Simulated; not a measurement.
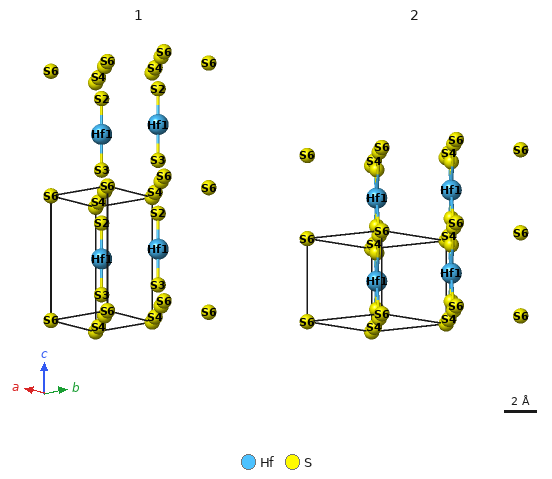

Two geometries of a crystal of HfS5 (a generated structure, set up in Cmmm) (coarse preliminary run), drawn at one scale. One is the start of a relaxation, the other its converged end. A ball-and-stick model of the cell of the calculation, repeated 1 × 2 × 2 with one cell outlined, seen from a free direction.

All numbers below come from DFT PBE, scalar-relativistic, plane waves, PAW. Settings: plane-wave cutoff 420 eV; k-point mesh 4 × 4 × 4; occupations gaussian; smearing width 0.1 eV; no spin polarisation; cell and atoms relaxed; force threshold 0.04 eV/Å; at most 70 steps.

Which geometry has the lower energy?

Answer. Structure 1 is the relaxed one. The largest moves relative to the cell, 0.44 Å, are those of S atoms. Hf stays in place. The drawn cell changes as follows: a = b 5.661 → 5.200 Å (−8.1 %), c 5.408 → 8.109 Å (+49.9 %), γ 104.4° → 77.6°; the volume changes by +27.6 %. Among the contacts that change: Hf–S 3.566 → 5.782 Å, S–S 1.724 → 3.455 Å, Hf–S 3.200 → 4.555 Å, S–S 1.916 → 2.700 Å. Near contacts open, among them: Hf–S (3.20 → 4.55 Å), S–S (1.72 → 3.46 Å), S–S (1.92 → 2.70 Å). The space group stays Cmmm (No. 65). After 16 accepted moves (18 points after the start) the energy has fallen by 3256 meV per atom. The largest force component goes from 1.2 to 0.024 eV/Å. Pressure: 57.27 GPa at the start and 0.13 GPa at the end. The SCF was repeated twice at an unchanged geometry on a basis and grid sized afresh for the cell, which shifted the energy by 77.5 meV per atom at most.

Limits of the set-up: without a dispersion correction the spacing of layers or molecules that only dispersion holds together is unreliable.

Cost: the PBE cell relaxation behind this (6 atoms in its input) took 6.1 min of wall time on one thread of Intel Xeon at 2.5 GHz (Skylake/Cascade Lake), with a peak memory of 0.52 GiB. Launch command: `dft run input.yaml --threads 1 --pin off --max-ram 2560MiB --backend cpu --events-out ev --progress --plain --runs-dir out`. The host was shared, so the time is rough. The program was a development build.
